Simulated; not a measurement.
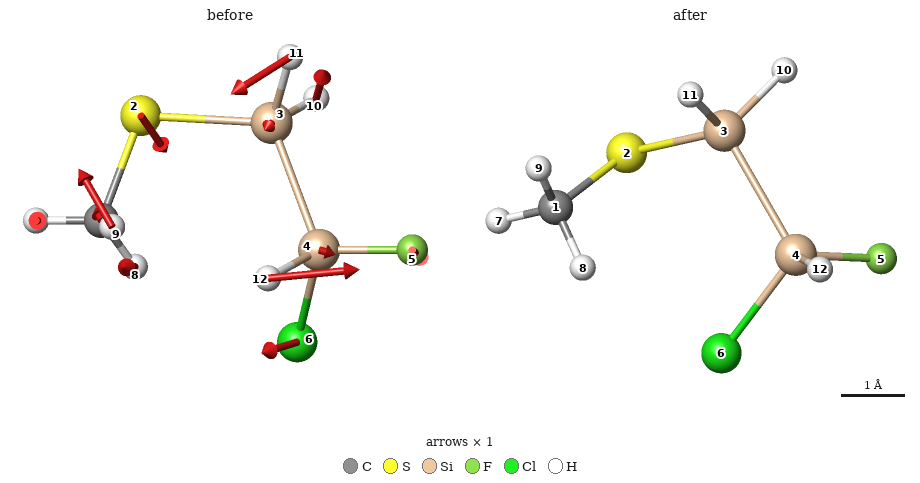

The structure of CH6ClFSSi2 before (left) and after (right) a relaxation, at one scale. The red arrows give the displacements, at their true length.

Style: ball-and-stick. Shown at a tilt.

The run was meant to prepare an end point of a later path (torsion) calculation, from a guessed geometry; whether the relaxed structure still is that end point isn't judged here.

These are results of RKS LDA/def2-SVP, not measurements.

The input:
```yaml
crystal:
  periodic: [false, false, false]
  atoms:
    - { symbol: C, position_ang: [-0.1103, -2.6623, 0.3815] }
    - { symbol: S, position_ang: [-1.038, -1.0423, 0.4391] }
    - { symbol: Si, position_ang: [0.3977, 0.3674, -0.3101] }
    - { symbol: Si, position_ang: [2.36363, -0.51965, -1.06211] }
    - { symbol: F, position_ang: [3.4176, 0.54565, -1.47072] }
    - { symbol: Cl, position_ang: [2.06519, -1.86385, -2.60769] }
    - { symbol: H, position_ang: [-0.7939, -3.4093, 0.7296] }
    - { symbol: H, position_ang: [0.1765, -2.8333, -0.6635] }
    - { symbol: H, position_ang: [0.7329, -2.5796, 1.0503] }
    - { symbol: H, position_ang: [-0.30457, 1.1085, -1.46104] }
    - { symbol: H, position_ang: [0.61009, 1.35684, 0.7456] }
    - { symbol: H, position_ang: [2.97922, -1.38006, 0.03783] }
basis:
  gaussian: { orbitals: def2-SVP }
hamiltonian:
  xc: lda
relax:
  f_tol: 0.015
  max_steps: 40
```

Launched with:
```bash
dft run input.yaml --threads 2 --pin off --max-ram 3072MiB --backend cpu --events-out ev --progress --plain --runs-dir out
```

Q: Describe what moved and what it gained.

A: The relaxation stopped without meeting its thresholds, so the last structure isn't shown to be converged. It used up its limit of 40 steps. The largest move after the best rigid fit is that of H12, 1.50 Å. By element the largest moves are H 1.50 Å, F 1.33 Å, S 1.07 Å, Cl 0.98 Å, C 0.30 Å, Si 0.28 Å. Among the contacts that change: Si4–F5 1.553 → 1.625 Å, Si3–Si4 2.284 → 2.348 Å, C1–S2 1.868 → 1.813 Å, Si3–H11 1.462 → 1.514 Å. Among the angles between lasting bonds that change: Si3–Si4–H12 109.2° → 117.1°, S2–Si3–Si4 115.8° → 110.8°, C1–S2–Si3 103.1° → 98.2°. Among other motions, groups turn about Si3–Si4 by about 80°, S2–Si3 by about 70°. The energy falls by 0.371 eV in 39 geometry steps. Largest force component: 2.8 eV/Å at the start, 0.12 eV/Å at the end. Cost: 81 s on 2 threads of Intel(R) Xeon(R) Platinum 8488C (Sapphire Rapids) (shared host), peak memory 0.2 GiB.
